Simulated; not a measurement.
# NaCl (001) on SrMoO3(001): work function and capacitance, part 3 of 7

How does NaCl (001) on SrMoO3(001) act as a gate dielectric or work-function layer?

Plane-wave DFT, PBE-D3(BJ), built-in PAW (the session's first sound run).

So far, work function, upper face (eV): step 2 (the bare metal) 2.96; step 3 (17 atoms, units 1) 2.99.

### 6. Relaxing in the field, 17 atoms, units 1, field 0.1 V/Å

Now the atoms may follow the field. A weak field makes forces of meV/Å to tens of meV/Å, so the force tolerance is set well below the usual one.

Contents of input.yaml:

```yaml
crystal:
  lattice:
    - [3.98808225, 0.0, 0.0]
    - [0.0, 3.98808225, 0.0]
    - [0.0, 0.0, 31.2489831199]
  atoms:
    - { symbol: Sr, position: [0.0, 0.0, 0.2880093719] }
    - { symbol: O, position: [0.5, 0.5, 0.2880093719] }
    - { symbol: Mo, position: [0.5, 0.5, 0.3513009234] }
    - { symbol: O, position: [0.0, 0.5, 0.3513009234] }
    - { symbol: O, position: [0.5, 0.0, 0.3513009234] }
    - { symbol: Sr, position: [0.0, 0.0, 0.4145924748] }
    - { symbol: O, position: [0.5, 0.5, 0.4145924748] }
    - { symbol: Mo, position: [0.5, 0.5, 0.4769194721] }
    - { symbol: O, position: [0.0, 0.5, 0.4770656344] }
    - { symbol: O, position: [0.5, 0.0, 0.4770656344] }
    - { symbol: Sr, position: [0.0, 0.0, 0.5451743345] }
    - { symbol: O, position: [0.5, 0.5, 0.5402118406] }
    - { symbol: Mo, position: [0.5, 0.5, 0.601789456] }
    - { symbol: O, position: [0.0, 0.5, 0.6036122546] }
    - { symbol: O, position: [0.5, 0.0, 0.6036122546] }
    - { symbol: Na, position: [0.5, 0.5, 0.7287338553] }
    - { symbol: Cl, position: [0.0, 0.0, 0.727534371] }
kpoints:
  mp_grid: { grid: [8, 8, 1] }
hamiltonian:
  xc: pbe
  dispersion: d3bj
scf:
  occupations: { method: fermi_dirac, width: 0.1 }
  convergence: { dr2_threshold: 1.0e-10 }
efield:
  axis: 3
  dipole_correction: true
  ramp_position: 0.97
  ramp_width: 0.06
  amplitude: 0.1
relax:
  f_tol: 0.001
  max_steps: 60
  constraints: [{ sites: [0, 1, 2, 3, 4, 5, 6] }]
output:
  write_potential: true
  write_density: true
  volumetric_format: npy
```

Launch:

```bash
> dft run input.yaml --threads 4 --pin off --max-ram 8192MiB --backend cpu --events-out ev --progress --plain --runs-dir out
```

Numbers of over 12 decimals in the logs are rounded to 6 here.

Output:

```text
[...]
Crystal: 17 atoms, lattice volume = 497.009 Å³
Basis set: ecut = 420 eV, 9729 PW (Γ), exchange–correlation on 54×54×432 points (8 copies of the dense FFT grid, shifted against one another)
Bands: 88, of which v1, the nominal top of the filled ones, is band 71 counted from 1 (70 counted from 0)
Symmetry: 8 space group operations
[...]
k-points: 15 of 64
[...]
SCF iter   1: F=—  HF=-33214.174833 eV  |F-HF|=—  |Δ(HF+E_count)|=         —  Δρ=1.19e-1  dr2=9.82e1  ethr=3.10e-3  p=0.149 e·Å  D=5.43e-2 V/Å  ΔV_dip=-1.70 eV  dr2_dipole=3.71e0  V_vac-E_F(+/−)=5.68/4.51 eV  ⟨swp⟩=12.4  Hψ=7523  notcnv=0
[...]
SCF iter  37: F=-33191.642429 eV  HF=-33191.642429 eV  |F-HF|=6.55e-11  |Δ(HF+E_count)|=  8.73e-11  Δρ=3.45e-8  dr2=3.30e-11  ethr=1.00e-12  p=0.074 e·Å  D=2.70e-2 V/Å  ΔV_dip=-0.84 eV  dr2_dipole=1.06e-11  V_vac-E_F(+/−)=3.76/1.73 eV  ⟨swp⟩=7.1  Hψ=7548  notcnv=0
[...]
SCF 1 converged in 37 iterations: F = -33191.642429 eV  dr2 = 3.30e-11
[...]
relax step   1: F+E_penalty+E_count = -33191.64242870 eV  Δ(F+E_penalty+E_count) = +0.000e0 eV  max|allowed force component| = 4.141e-2 eV/Å  Δτ_max = 0.0000 Å  (37 SCF iters, accepted)
[...]
SCF iter  10: F=-33191.643033 eV  HF=-33191.643033 eV  |F-HF|=3.64e-11  |Δ(HF+E_count)|=  1.02e-10  Δρ=3.31e-8  dr2=1.13e-11  ethr=1.00e-12  p=0.097 e·Å  D=3.52e-2 V/Å  ΔV_dip=-1.10 eV  dr2_dipole=4.49e-12  V_vac-E_F(+/−)=3.50/1.73 eV  ⟨swp⟩=7.9  Hψ=7015  notcnv=0
[...]
SCF 2 converged in 10 iterations: F = -33191.643033 eV  dr2 = 1.13e-11
relax step   2: F+E_penalty+E_count = -33191.64303324 eV  Δ(F+E_penalty+E_count) = -6.045e-4 eV  max|allowed force component| = 1.956e-2 eV/Å  Δτ_max = 0.0388 Å  (10 SCF iters, accepted)
SCF iter   1: F=—  HF=-33191.640990 eV  |F-HF|=—  |Δ(HF+E_count)|=         —  Δρ=1.15e-4  dr2=5.14e-4  ethr=3.12e-6  p=0.097 e·Å  D=3.52e-2 V/Å  ΔV_dip=-1.10 eV  dr2_dipole=3.14e-4  V_vac-E_F(+/−)=3.50/1.73 eV  ⟨swp⟩=4.6  Hψ=2885  notcnv=0  defer=19
[...]
SCF iter   9: F=-33191.643198 eV  HF=-33191.643198 eV  |F-HF|=1.53e-10  |Δ(HF+E_count)|=  1.38e-10  Δρ=6.04e-8  dr2=3.45e-11  ethr=1.00e-12  p=0.090 e·Å  D=3.27e-2 V/Å  ΔV_dip=-1.02 eV  dr2_dipole=1.77e-12  V_vac-E_F(+/−)=3.58/1.73 eV  ⟨swp⟩=7.8  Hψ=7151  notcnv=0
[...]
SCF 3 converged in 9 iterations: F = -33191.643198 eV  dr2 = 3.45e-11
relax step   3: F+E_penalty+E_count = -33191.64319795 eV  Δ(F+E_penalty+E_count) = -1.647e-4 eV  max|allowed force component| = 2.002e-3 eV/Å  Δτ_max = 0.0181 Å  (9 SCF iters, accepted)
[...]
relax step   4: F+E_penalty+E_count = -33191.64319883 eV  Δ(F+E_penalty+E_count) = -8.744e-7 eV  max|allowed force component| = 2.201e-3 eV/Å  Δτ_max = 0.0022 Å  (7 SCF iters, accepted)
SCF iter   1: F=—  HF=-33191.641799 eV  |F-HF|=—  |Δ(HF+E_count)|=         —  Δρ=1.62e-5  dr2=1.37e-6  ethr=5.19e-9  p=0.090 e·Å  D=3.27e-2 V/Å  ΔV_dip=-1.02 eV  dr2_dipole=2.27e-8  V_vac-E_F(+/−)=3.58/1.73 eV  ⟨swp⟩=2.5  Hψ=2806  notcnv=0  defer=19
[...]
SCF iter   7: F=-33191.643199 eV  HF=-33191.643199 eV  |F-HF|=3.64e-11  |Δ(HF+E_count)|=  6.55e-11  Δρ=4.06e-8  dr2=1.52e-11  ethr=1.00e-12  p=0.090 e·Å  D=3.27e-2 V/Å  ΔV_dip=-1.02 eV  dr2_dipole=5.83e-12  V_vac-E_F(+/−)=3.58/1.73 eV  ⟨swp⟩=7.9  Hψ=7570  notcnv=0
[...]
SCF 5 converged in 7 iterations: F = -33191.643199 eV  dr2 = 1.52e-11
relax step   5: F+E_penalty+E_count = -33191.64319902 eV  Δ(F+E_penalty+E_count) = -1.950e-7 eV  max|allowed force component| = 4.847e-4 eV/Å  Δτ_max = 0.0006 Å  (7 SCF iters, accepted)
[...]
SCF converged after 7 iterations
Free energy (F): -33191.643199 eV
[...]
Internal energy: -33191.471102 eV  (E = F + TS)
E sigma→0 (E₀):  -33191.557150 eV
Entropy (-TS):   -0.172097 eV (-10.123 meV/atom)
Fermi energy:    4.249678 eV
Dipole field:    D = 0.032674 V/Å  (p = 0.089743 e·Å, saw-weighted, corrected)
Work function:   not extracted (applied field tilts the vacuum); planar V_es + V_field profile in the machine report
[...]
--- Forces (eV/Å), atoms counted from 1 ---
  atom   1  Sr     0.00000000     0.00000000     0.85888047
  atom   2  O      0.00000000     0.00000000    -0.93673606
  atom   3  Mo    -0.00000000     0.00000000    -0.25391755
  atom   4  O     -0.00000000     0.00000000    -0.01854134
  atom   5  O      0.00000000     0.00000000    -0.01854134
  atom   6  Sr    -0.00000000     0.00000000     0.14629751
  atom   7  O      0.00000000     0.00000000     0.22270418
  atom   8  Mo     0.00000000     0.00000000     0.00011713
  atom   9  O      0.00000000     0.00000000    -0.00000087
  atom  10  O      0.00000000     0.00000000    -0.00000087
  atom  11  Sr     0.00000000     0.00000000     0.00016310
  atom  12  O     -0.00000000     0.00000000     0.00013950
  atom  13  Mo    -0.00000000     0.00000000    -0.00048473
  atom  14  O      0.00000000     0.00000000    -0.00000879
  atom  15  O      0.00000000     0.00000000    -0.00000879
  atom  16  Na     0.00000000     0.00000000     0.00002414
  atom  17  Cl     0.00000000     0.00000000    -0.00004702
  max |Σ_I F_I| component: 3.87e-5 eV/Å
--- Band table (eV; the first three rows and the last of 15) ---
  k-point 0: bands = [... 67 lower, 0.7852, 2.3626, 2.4742, 2.7411, 2.7411, 2.7849, 3.7926, 3.7926, ... 13 higher]
  k-point 1: bands = [... 67 lower, 0.7928, 2.7341, 2.8443, 2.9246, 3.0726, 3.2547, 3.8060, 3.8838, ... 13 higher]
  k-point 2: bands = [... 67 lower, 0.8118, 2.7879, 3.7531, 3.7583, 3.8538, 3.8994, 4.1574, 4.3018, ... 13 higher]
  k-point 14: bands = [... 67 lower, 1.4876, 5.0841, 5.0841, 5.4589, 5.4589, 5.4613, 5.7533, 5.8542, ... 13 higher]
--- Relaxed structure (5 steps of the walk, 5 accepted, 0 SCFs on fresh bases) ---
  F+E_penalty+E_count = -33191.64319902 eV   max|allowed force component| = 4.847e-4 eV/Å
  atoms:
    - { symbol: Sr, position: [0.0, 0.0, 0.288009] }
    - { symbol: O, position: [0.5, 0.5, 0.288009] }
    - { symbol: Mo, position: [0.5, 0.5, 0.351301] }
    - { symbol: O, position: [0.0, 0.5, 0.351301] }
    - { symbol: O, position: [0.5, 0.0, 0.351301] }
    - { symbol: Sr, position: [0.0, 0.0, 0.414592] }
    - { symbol: O, position: [0.5, 0.5, 0.414592] }
    - { symbol: Mo, position: [0.5, 0.5, 0.476924] }
    - { symbol: O, position: [0, 0.5, 0.477065] }
    - { symbol: O, position: [0.5, 0.0, 0.477065] }
    - { symbol: Sr, position: [0, 0.0, 0.545168] }
    - { symbol: O, position: [0.5, 0.5, 0.540217] }
    - { symbol: Mo, position: [0.5, 0.5, 0.601780] }
    - { symbol: O, position: [0, 0.5, 0.603547] }
    - { symbol: O, position: [0.5, 0.0, 0.603547] }
    - { symbol: Na, position: [0.5, 0.5, 0.729314] }
    - { symbol: Cl, position: [0, 0.0, 0.726937] }
```

The job ended after 4.3 min (4 threads of Intel Xeon at 2.50GHz (Skylake/Cascade Lake), shared host; peak memory 1.5 GiB).

Relaxation path:

| step | energy less that of the first step (eV) | largest force component (eV/Å) |
| --- | --- | --- |
| 1 | 0.0000 | 0.0414 |
| 2 | -0.0006 | 0.0196 |
| 3 | -0.0008 | 0.0020 |
| 4 | -0.0008 | 0.0022 |
| 5 | -0.0008 | 0.0005 |

Forces are held to the 8 operations that the run works with; a distortion that breaks them can't arise in this run.

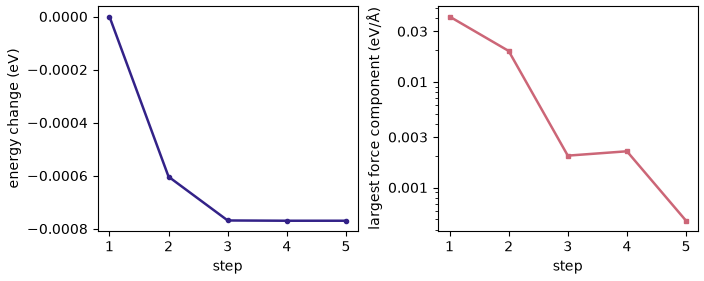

Energy and largest force along the relaxation.

The atoms that moved most (Å):

| atom | dx | dy | dz | length |
| --- | --- | --- | --- | --- |
| Cl17 | 0.000 | 0.000 | -0.019 | 0.019 |
| Na16 | 0.000 | 0.000 | 0.018 | 0.018 |

The relaxed structure:

```cif
data_structure
_symmetry_space_group_name_H-M 'P 1'
_symmetry_Int_Tables_number 1
_cell_length_a 3.9881
_cell_length_b 3.9881
_cell_length_c 31.2490
_cell_angle_alpha 90.000
_cell_angle_beta 90.000
_cell_angle_gamma 90.000
_cell_volume 497.01
loop_
_atom_site_label
_atom_site_type_symbol
_atom_site_fract_x
_atom_site_fract_y
_atom_site_fract_z
_atom_site_occupancy
Sr1 Sr 0.00000 0.00000 0.28801 1
O2 O 0.50000 0.50000 0.28801 1
Mo3 Mo 0.50000 0.50000 0.35130 1
O4 O 0.00000 0.50000 0.35130 1
O5 O 0.50000 0.00000 0.35130 1
Sr6 Sr 0.00000 0.00000 0.41459 1
O7 O 0.50000 0.50000 0.41459 1
Mo8 Mo 0.50000 0.50000 0.47692 1
O9 O 0.00000 0.50000 0.47707 1
O10 O 0.50000 0.00000 0.47707 1
Sr11 Sr 0.00000 0.00000 0.54517 1
O12 O 0.50000 0.50000 0.54022 1
Mo13 Mo 0.50000 0.50000 0.60178 1
O14 O 0.00000 0.50000 0.60355 1
O15 O 0.50000 0.00000 0.60355 1
Na16 Na 0.50000 0.50000 0.72931 1
Cl17 Cl 0.00000 0.00000 0.72694 1
```

This step gave:

```
energy at zero smearing : -33191.5572 eV
dipole along the normal : 0.08974 e·Å
```

The relaxation took 5 steps and lowered the energy by 7.7e-4 eV; the largest force on the free atoms ends at 4.9e-4 eV/Å.

The dipole is 0.0897 e·Å.

### 7. Relaxing in the field, 17 atoms, units 1, field -0.1 V/Å

The opposite sign, again from the field-free geometry; the difference of the two cancels what relaxes without a field.

input.yaml: that of step 6 with these lines changed.

```diff
@@ -36,3 +36,3 @@
   ramp_width: 0.06
-  amplitude: 0.1
+  amplitude: -0.1
 relax:
```

Output:

```text
[...]
Crystal: 17 atoms, lattice volume = 497.009 Å³
Basis set: ecut = 420 eV, 9729 PW (Γ), exchange–correlation on 54×54×432 points (8 copies of the dense FFT grid, shifted against one another)
Bands: 88, of which v1, the nominal top of the filled ones, is band 71 counted from 1 (70 counted from 0)
Symmetry: 8 space group operations
[...]
k-points: 15 of 64
[...]
SCF iter   1: F=—  HF=-33214.206615 eV  |F-HF|=—  |Δ(HF+E_count)|=         —  Δρ=1.19e-1  dr2=9.85e1  ethr=3.10e-3  p=-0.149 e·Å  D=-5.43e-2 V/Å  ΔV_dip=1.70 eV  dr2_dipole=4.15e0  V_vac-E_F(+/−)=4.52/5.71 eV  ⟨swp⟩=12.1  Hψ=7457  notcnv=0
[...]
SCF iter  23: F=-33191.658128 eV  HF=-33191.658128 eV  |F-HF|=1.24e-10  |Δ(HF+E_count)|=  3.64e-10  Δρ=3.69e-8  dr2=1.78e-11  ethr=1.00e-12  p=-0.230 e·Å  D=-8.38e-2 V/Å  ΔV_dip=2.62 eV  dr2_dipole=3.65e-12  V_vac-E_F(+/−)=2.16/2.43 eV  ⟨swp⟩=8.5  Hψ=7106  notcnv=0
SCF 1 converged in 23 iterations: F = -33191.658128 eV  dr2 = 1.78e-11
[...]
relax step   1: F+E_penalty+E_count = -33191.65812778 eV  Δ(F+E_penalty+E_count) = +0.000e0 eV  max|allowed force component| = 4.222e-2 eV/Å  Δτ_max = 0.0000 Å  (23 SCF iters, accepted)
[...]
SCF iter   9: F=-33191.658776 eV  HF=-33191.658776 eV  |F-HF|=1.75e-10  |Δ(HF+E_count)|=  7.28e-11  Δρ=8.75e-8  dr2=5.84e-11  ethr=1.00e-12  p=-0.253 e·Å  D=-9.21e-2 V/Å  ΔV_dip=2.88 eV  dr2_dipole=1.65e-12  V_vac-E_F(+/−)=2.42/2.43 eV  ⟨swp⟩=8.1  Hψ=7426  notcnv=0
SCF 2 converged in 9 iterations: F = -33191.658776 eV  dr2 = 5.84e-11
relax step   2: F+E_penalty+E_count = -33191.65877560 eV  Δ(F+E_penalty+E_count) = -6.478e-4 eV  max|allowed force component| = 1.940e-2 eV/Å  Δτ_max = 0.0369 Å  (9 SCF iters, accepted)
SCF iter   1: F=—  HF=-33191.656790 eV  |F-HF|=—  |Δ(HF+E_count)|=         —  Δρ=1.20e-4  dr2=5.53e-4  ethr=3.93e-6  p=-0.253 e·Å  D=-9.21e-2 V/Å  ΔV_dip=2.88 eV  dr2_dipole=3.34e-4  V_vac-E_F(+/−)=2.42/2.43 eV  ⟨swp⟩=3.7  Hψ=2811  notcnv=0  defer=28
[...]
SCF iter   9: F=-33191.658946 eV  HF=-33191.658946 eV  |F-HF|=1.38e-10  |Δ(HF+E_count)|=  1.46e-11  Δρ=8.50e-8  dr2=5.16e-11  ethr=1.00e-12  p=-0.246 e·Å  D=-8.97e-2 V/Å  ΔV_dip=2.80 eV  dr2_dipole=7.17e-13  V_vac-E_F(+/−)=2.35/2.43 eV  ⟨swp⟩=7.4  Hψ=7056  notcnv=0
SCF 3 converged in 9 iterations: F = -33191.658946 eV  dr2 = 5.16e-11
relax step   3: F+E_penalty+E_count = -33191.65894578 eV  Δ(F+E_penalty+E_count) = -1.702e-4 eV  max|allowed force component| = 1.880e-3 eV/Å  Δτ_max = 0.0202 Å  (9 SCF iters, accepted)
[...]
relax step   4: F+E_penalty+E_count = -33191.65894668 eV  Δ(F+E_penalty+E_count) = -9.002e-7 eV  max|allowed force component| = 1.948e-3 eV/Å  Δτ_max = 0.0021 Å  (7 SCF iters, accepted)
SCF iter   1: F=—  HF=-33191.656757 eV  |F-HF|=—  |Δ(HF+E_count)|=         —  Δρ=1.83e-5  dr2=1.58e-6  ethr=1.01e-8  p=-0.246 e·Å  D=-8.97e-2 V/Å  ΔV_dip=2.80 eV  dr2_dipole=1.61e-10  V_vac-E_F(+/−)=2.35/2.43 eV  ⟨swp⟩=2.8  Hψ=2803  notcnv=0  defer=27
[...]
SCF iter   7: F=-33191.658947 eV  HF=-33191.658947 eV  |F-HF|=5.82e-11  |Δ(HF+E_count)|=  1.24e-10  Δρ=4.55e-8  dr2=7.52e-12  ethr=1.00e-12  p=-0.246 e·Å  D=-8.97e-2 V/Å  ΔV_dip=2.80 eV  dr2_dipole=1.32e-12  V_vac-E_F(+/−)=2.35/2.43 eV  ⟨swp⟩=7.7  Hψ=7238  notcnv=0
SCF 5 converged in 7 iterations: F = -33191.658947 eV  dr2 = 7.52e-12
relax step   5: F+E_penalty+E_count = -33191.65894689 eV  Δ(F+E_penalty+E_count) = -2.103e-7 eV  max|allowed force component| = 2.581e-4 eV/Å  Δτ_max = 0.0009 Å  (7 SCF iters, accepted)
[...]
SCF converged after 7 iterations
Free energy (F): -33191.658947 eV
[...]
Internal energy: -33191.488132 eV  (E = F + TS)
E sigma→0 (E₀):  -33191.573540 eV
Entropy (-TS):   -0.170815 eV (-10.048 meV/atom)
Fermi energy:    4.389711 eV
Dipole field:    D = -0.089681 V/Å  (p = -0.246321 e·Å, saw-weighted, corrected)
Work function:   not extracted (applied field tilts the vacuum); planar V_es + V_field profile in the machine report
[...]
--- Forces (eV/Å), atoms counted from 1 ---
  atom   1  Sr    -0.00000000     0.00000000     0.91165970
  atom   2  O     -0.00000000     0.00000000    -1.01586803
  atom   3  Mo     0.00000000     0.00000000    -0.19909784
  atom   4  O     -0.00000000     0.00000000    -0.03242210
  atom   5  O     -0.00000000     0.00000000    -0.03242210
  atom   6  Sr    -0.00000000     0.00000000     0.14623066
  atom   7  O     -0.00000000     0.00000000     0.22191547
  atom   8  Mo    -0.00000000     0.00000000    -0.00025814
  atom   9  O      0.00000000     0.00000000     0.00005938
  atom  10  O     -0.00000000     0.00000000     0.00005938
  atom  11  Sr     0.00000000     0.00000000    -0.00010332
  atom  12  O     -0.00000000     0.00000000     0.00002000
  atom  13  Mo    -0.00000000     0.00000000     0.00017644
  atom  14  O      0.00000000     0.00000000     0.00000686
  atom  15  O      0.00000000     0.00000000     0.00000686
  atom  16  Na     0.00000000     0.00000000    -0.00002306
  atom  17  Cl    -0.00000000     0.00000000     0.00002580
  max |Σ_I F_I| component: 3.41e-5 eV/Å
--- Band table (eV; the first three rows and the last of 15) ---
  k-point 0: bands = [... 67 lower, 0.8458, 2.4999, 2.6109, 2.8761, 2.8761, 2.9243, 3.9262, 3.9262, ... 13 higher]
  k-point 1: bands = [... 67 lower, 0.7601, 2.8697, 2.9810, 3.0609, 3.2057, 3.3929, 3.9398, 4.0175, ... 13 higher]
  k-point 2: bands = [... 67 lower, 0.8264, 2.9236, 3.8906, 3.8933, 3.9854, 4.0343, 4.2948, 4.4349, ... 13 higher]
  k-point 14: bands = [... 67 lower, 1.6171, 5.2189, 5.2189, 5.5379, 5.5936, 5.5936, 5.8896, 5.9882, ... 13 higher]
--- Relaxed structure (5 steps of the walk, 5 accepted, 0 SCFs on fresh bases) ---
  F+E_penalty+E_count = -33191.65894689 eV   max|allowed force component| = 2.581e-4 eV/Å
  atoms:
    - { symbol: Sr, position: [0.0, 0.0, 0.288009] }
    - { symbol: O, position: [0.5, 0.5, 0.288009] }
    - { symbol: Mo, position: [0.5, 0.5, 0.351301] }
    - { symbol: O, position: [0.0, 0.5, 0.351301] }
    - { symbol: O, position: [0.5, 0.0, 0.351301] }
    - { symbol: Sr, position: [0.0, 0.0, 0.414592] }
    - { symbol: O, position: [0.5, 0.5, 0.414592] }
    - { symbol: Mo, position: [0.5, 0.5, 0.476915] }
    - { symbol: O, position: [0, 0.5, 0.477078] }
    - { symbol: O, position: [0.5, 0.0, 0.477078] }
    - { symbol: Sr, position: [0, 0.0, 0.545150] }
    - { symbol: O, position: [0.5, 0.5, 0.540210] }
    - { symbol: Mo, position: [0.5, 0.5, 0.601800] }
    - { symbol: O, position: [0, 0.5, 0.603680] }
    - { symbol: O, position: [0.5, 0.0, 0.603680] }
    - { symbol: Na, position: [0.5, 0.5, 0.728289] }
    - { symbol: Cl, position: [0, 0.0, 0.728314] }
```

It took 3.9 min on 4 threads; peak memory 1.5 GiB; 13 min of CPU time.

The steps of the relaxation:

```
step  energy less that of the first step (eV)  largest force component (eV/Å)
   1                                   0.0000                          0.0422
   2                                  -0.0006                          0.0194
   3                                  -0.0008                          0.0019
   4                                  -0.0008                          0.0019
   5                                  -0.0008                          0.0003
```

Forces are held to the 8 operations that the run works with; a distortion that breaks them can't arise in this run.

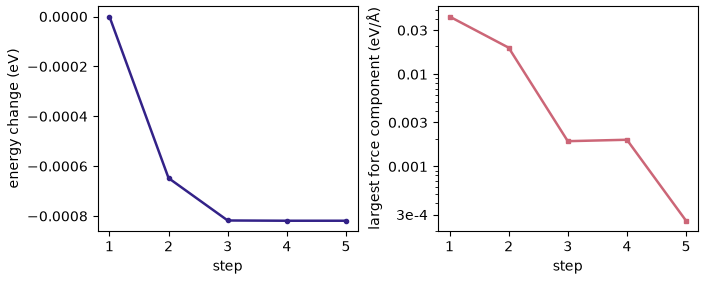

Energy and largest force along the relaxation.

The atoms that moved most (Å):

```csv
atom,dx,dy,dz,length
Cl17,0.000,0.000,0.024,0.024
Na16,0.000,0.000,-0.014,0.014
```

This step gave:

| Item | Value |
| --- | --- |
| energy at zero smearing | -33191.5735 eV |
| dipole along the normal | -0.2463 e·Å |

The relaxation took 5 steps and lowered the energy by 8.2e-4 eV; the largest force on the free atoms ends at 2.6e-4 eV/Å.

The dipole is -0.246 e·Å.

[end of part 3 of 7]

[Logs are printed without paths, hosts, clocks, repeated set-up lines and the standing remarks that a program may print on its own settings, such as how far it seeks lower states.]

[Hosts, paths, dates, database ids (printed as entryN), source tags and the programs' standing remarks are cut or masked in the printed files.]

[Maps of the electrostatic potential energy from the program leave out the sawtooth potential of an applied field or a dipole correction, so their vacuum need not be flat; planar profiles and work functions include it.]
